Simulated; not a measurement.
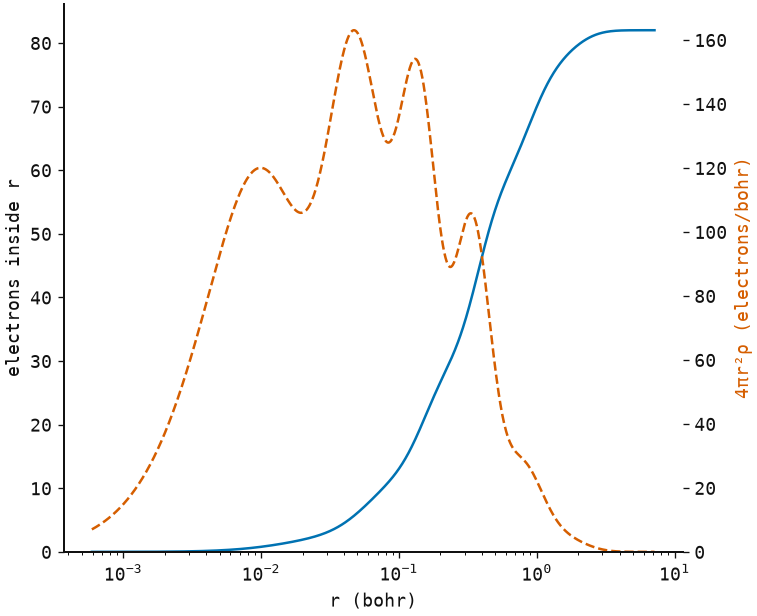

At³⁺ (Z = 85, 82 electrons); electrons: [Xe] 4f14 5d10 6s2 6p2 (high spin). All numbers are computed, not measured: scalar-relativistic Kohn-Sham, PBE, spin-polarised, spherical densities, point nucleus (the in-house radial solver).

The plot shows the number of electrons inside radius r (solid) and the radial density 4πr²ρ (dashed).

**What does the plot show?**

The count levels off at 82 electrons. Half of them lie within 0.347 bohr, 90 % within 1.21 bohr and 99 % within 2.60 bohr. The radial density has minima at 0.0195, 0.0838 and 0.237 bohr, where the count stands at 1.9, 10.9 and 30.1; these part the shells that the density resolves.

Time and hardware: the run behind this took 0.34 s of wall time on one thread (processor not recorded).
